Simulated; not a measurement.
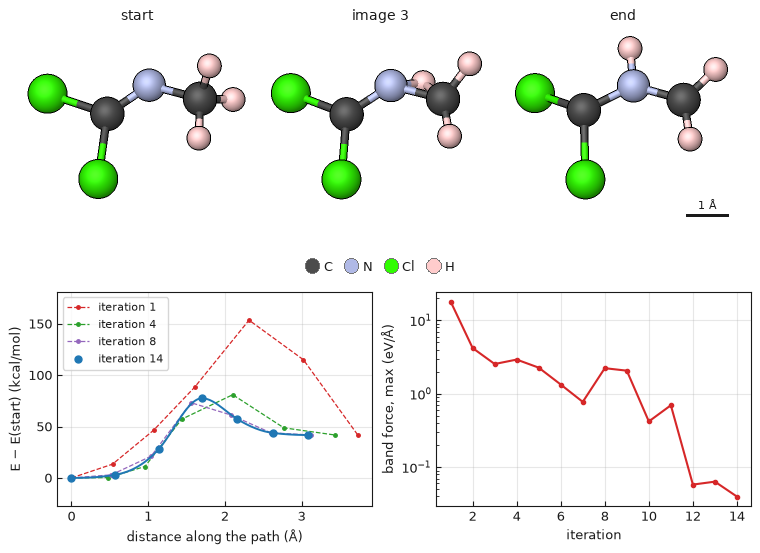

A nudged-elastic-band calculation for C$_{2}$H$_{3}$Cl$_{2}$N. Images are numbered from 0 (start) to 6 (end). The plot follows the band through its iterations. The picture is a ball-and-stick view, seen at a tilt.

Method: RKS B3LYP-D4/def2-mTZVP. Run with 5 movable images; climbing image; force threshold 0.05 eV/Å; iteration limit 60; starting path through a guess of the saddle point.

Judge this run.

Answer. The result is final at these settings. The band converged in 14 iterations. The largest component of the band force went from 18 to 0.04 eV/Å. The climbing image converged on the top of the path. Its vibrational analysis gives one imaginary mode (1616i cm⁻¹), as a transition state must have. The first iteration put the highest image at 153.5 kcal/mol. The energy climbs by 77.5 kcal/mol to image 3 and then falls by 35.8 kcal/mol, so the end point sits at +41.8 kcal/mol.

Wall times: B3LYP-D4/def2-mTZVP vibrational analysis, 89 s; B3LYP-D4/def2-mTZVP path search (8 atoms), 3.3 min. They ran on 2 threads of Arm Neoverse V1. This isn't a like-for-like benchmark. The hosts were shared, and the program was a development build.
